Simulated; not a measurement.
## Ga2STe bilayer, like faces together: dipole of the cell against applied field, fitted and tested on a withheld row

System: Ga2STe bilayer, like faces together, 2 Te, 4 Ga and 2 S in the cell. Cell as run: a = 3.788, b = 3.788, c = 30.276 Å, angles 90.0, 90.0, 120.0°, 8 atoms. From the study “Ga2STe bilayer (like faces together) in a perpendicular field”.

Method: plane-wave DFT, PBEsol-D3(BJ), built-in PAW; response to a field along the normal, atoms held. The program's warnings: xc potential rough in thin density. Semilocal functionals give gaps that are too small, and excitons are not included. The field series itself is without spin-orbit coupling.

Results; the value marked ? is withheld:

```
applied field (V/Å)  dipole of the cell (e·Å)
              -0.05                   -0.0499
                  0                         ?
               0.05                    0.0445
                0.1                    0.0917
                0.2                    0.1861
                0.3                    0.2806
```

Q: What dipole of the cell should the row at applied field = 0 V/Å hold? Fit a suitable law to the other rows.

**Law.** In a weak field the induced dipole is proportional to the field, so the points should lie on a straight line whose intercept is the permanent dipole. In symbols, p = c0 + c1 F, with dipole of the cell in e·Å.

**Fit.** Least squares on 5 rows: the means are 0.12 for F and 0.1106 for the value; the sums about the means are Sxx = 0.073 and Sxy = 0.06893. So c1 = Sxy/Sxx = 0.944247 and c0 = 0.1106 − c1 × 0.12 = -0.0027096.

```
applied field (V/Å)  computed       fit  computed − fit
              -0.05   -0.0499  -0.04992         0.00002
               0.05    0.0445   0.04450         0.00000
                0.1    0.0917   0.09172        -0.00002
                0.2    0.1861   0.18614        -0.00004
                0.3    0.2806   0.28056         0.00004
```

The slope, 0.944 e Å²/V, is the response of the cell; times 14.40 eV Å it is a polarisability volume α of 13.6 Å³. Over the cell's area of 12.43 Å², 4πα/A = 13.7 Å, which in a slab model is d (1 − 1/ε).

**Prediction.** At applied field = 0 V/Å the law predicts -0.00271 e·Å. The computed value is -0.0027 e·Å, within one unit of its last digit of the prediction. The row lies between fitted rows, so this is an interpolation. The miss is of the size of the rounding of the printed values.

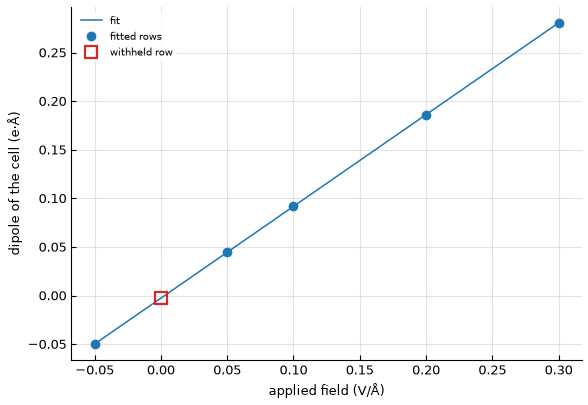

The rows, the fitted law and the withheld row.

Measured cost of this study's runs, whether or not they are used above (PBEsol-D3(BJ), Ga2TeS, 8 atoms, k-mesh 12×12×1, cutoff 420 eV), all on 4 threads of Intel Xeon Platinum 8259CL at 2.50GHz (Skylake/Cascade Lake), shared host:

| run | runs | wall time |
| --- | --- | --- |
| SCF, bands and DOS | 2 | 56 to 57 s each |
| SCF and bands | 4 | 25 to 29 s each |

[Logs are printed without paths, hosts, clocks, repeated set-up lines and the standing remarks that a program may print on its own settings, such as how far it seeks lower states.]

[Hosts, paths, dates, database ids (printed as entryN), source tags and the programs' standing remarks are cut or masked in the printed files.]

[Maps of the electrostatic potential energy from the program leave out the sawtooth potential of an applied field or a dipole correction, so their vacuum need not be flat; planar profiles and work functions include it.]
